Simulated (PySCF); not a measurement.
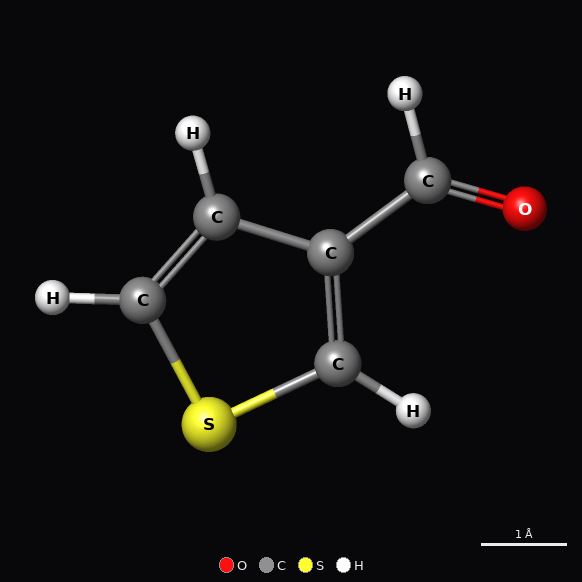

A ball-and-stick model of a molecule.

The geometry was computed by an optimisation with GFN2-xTB. No frequency run is at hand to confirm it as a minimum.

Describe the molecule.

It has 11 atoms: 5 carbon, 4 hydrogen, 1 oxygen and 1 sulfur (C₅H₄OS). As SMILES it reads `O=Cc1ccsc1`. Independent rings (smallest set): 1 of 5 members, 1 of them aromatic. Among its groups: aldehyde. The point group is Cs. All atoms lie on one plane. Coordination: 5 C trigonal planar; 1 S bent.

More results for the same structure follow; atom numbers are the same in all pictures, views and colours differ.

NMR shielding

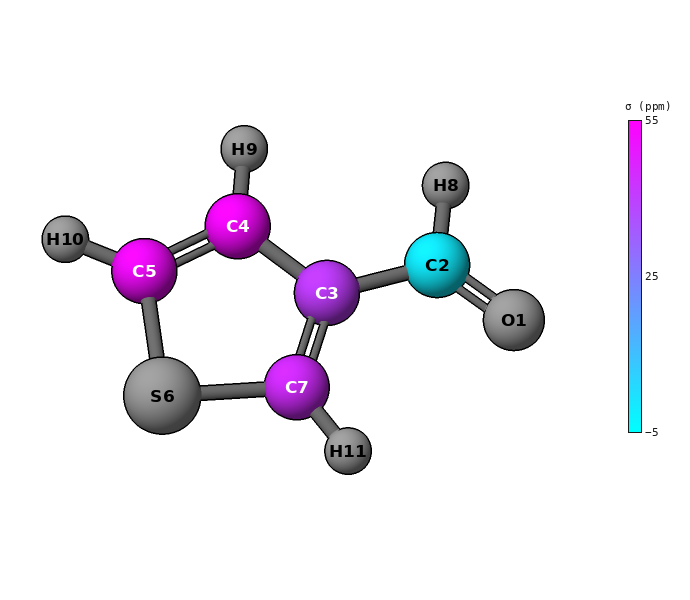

Atoms are coloured by their isotropic NMR shieldings (C only, the others grey). No frequency run is at hand to confirm it as a minimum. Level of theory: GIAO PBE0/pcSseg-1 NMR shielding, non-relativistic, gas phase (PySCF 2.14.0).

List the isotropic NMR shieldings of the C atoms.

| atom | σ (ppm) |
| --- | --- |
| C2 | −0.6 |
| C3 | 40.6 |
| C4 | 52.9 |
| C5 | 52.2 |
| C7 | 44.7 |

Ring current

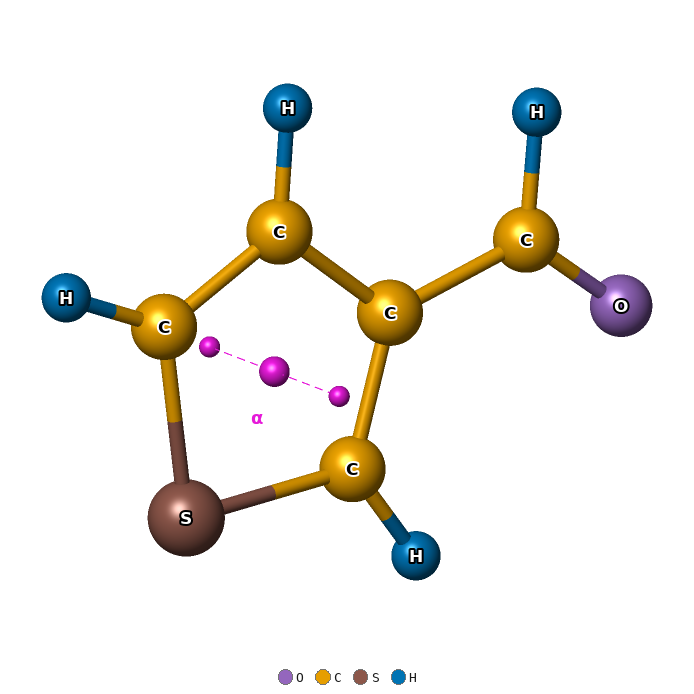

The small points mark where nucleus-independent chemical shifts (NICS) were computed: at the centre of each lettered ring and 1 Å above and below it. No frequency run is at hand to confirm it as a minimum. Level of theory: GIAO PBE0/pcSseg-1 NMR shielding, non-relativistic, gas phase (PySCF 2.14.0).

Give NICS(0), NICS(1) and the out-of-plane component NICS(1)zz for each ring (means of the two sides).

| ring | members | NICS(0) | NICS(1) | NICS(1)zz |
| --- | --- | --- | --- | --- |
| α | C4S | −12.1 | −11.4 | −26.6 |

Values in ppm.

Question: What do the values say about the ring currents?

Answer: Ring α: diatropic, as in an aromatic ring. NICS is one index among several.

Dipole moment

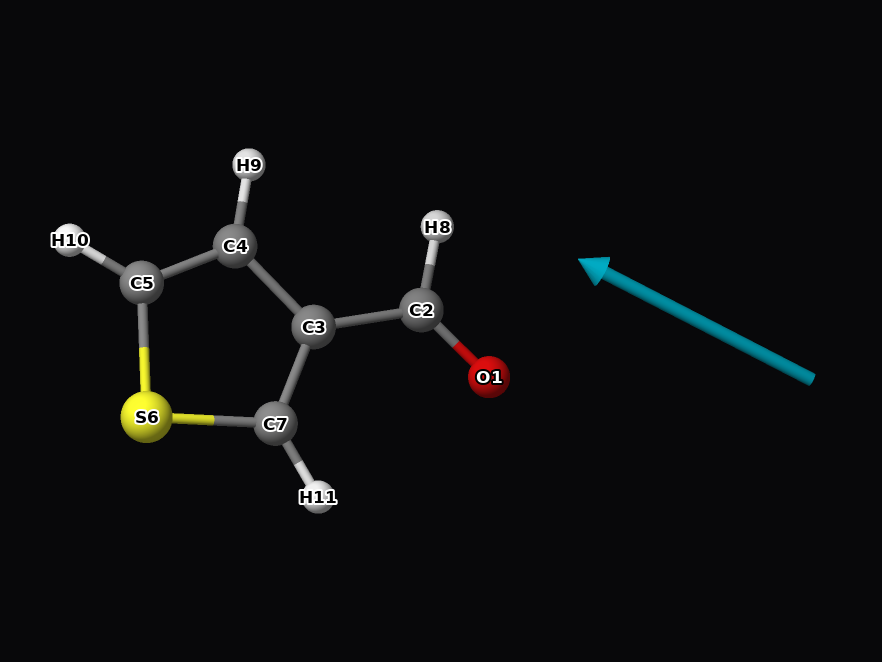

The arrow beside the molecule shows the direction of the dipole moment, from the negative to the positive end (its length means nothing). No frequency run is at hand to confirm it as a minimum. Method: PBE0/pcSseg-1, gas phase (PySCF 2.14.0).

Question: How large is the dipole moment?

Answer: 3.25 D; it points from the side of O1 to the side of H10 (the outermost atoms at the two ends).

The PBE0/pcSseg-1 NMR shielding run behind this (11 atoms in its input) took 12 s of wall time on one thread (processor not recorded).
